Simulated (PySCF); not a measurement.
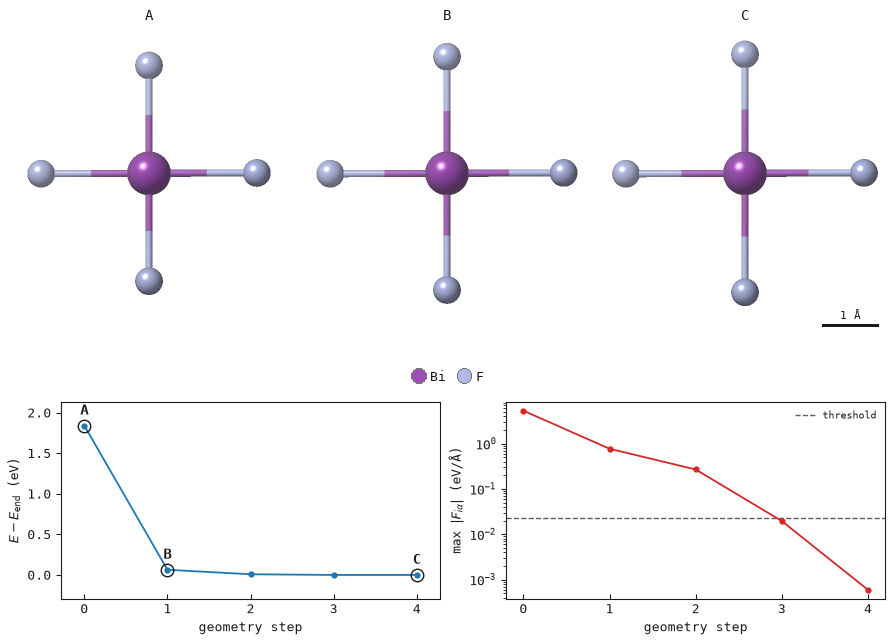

Frames of a relaxation of BiF4 (charge −1), marked on the history of the run. Style: ball-and-stick. Shown face on.

Level of theory: PySCF 2.14.0, RKS r2SCAN, Bi def2-SVP with ECP60, F def2-SVP; non-relativistic Hamiltonian with scalar-relativistic core potentials; density fitting. Settings: symmetry kept (D4h).

Q: Describe the path.

A: The largest moves after the best rigid fit, 0.20 Å, are those of F atoms. Bi stays in place. Some distances before and after: Bi–F 1.961 → 2.162 Å. The energy falls by 1.840 eV in 4 geometry steps. The largest force component goes from 5.4 to 0.00059 eV/Å. From step 0 to 1: F atoms move most (0.16 Å), energy −1.777 eV. From step 1 to 4: F atoms move most (0.04 Å), energy −0.064 eV.

```json
{"step": "0", "E − E(0), eV": "0.0000", "largest force component, eV/Å": "5.3548"}
{"step": "1", "E − E(0), eV": "-1.7767", "largest force component, eV/Å": "0.7739"}
{"step": "2", "E − E(0), eV": "-1.8322", "largest force component, eV/Å": "0.2692"}
{"step": "3", "E − E(0), eV": "-1.8404", "largest force component, eV/Å": "0.0195"}
{"step": "4", "E − E(0), eV": "-1.8405", "largest force component, eV/Å": "0.0006"}
```

Limits of the set-up: the basis has no diffuse functions, which an anion needs.

Run time: the PySCF run behind this (5 atoms in its input) took 9.1 s of wall time on 2 threads of Arm Neoverse V2. The host was shared, so the time is rough.
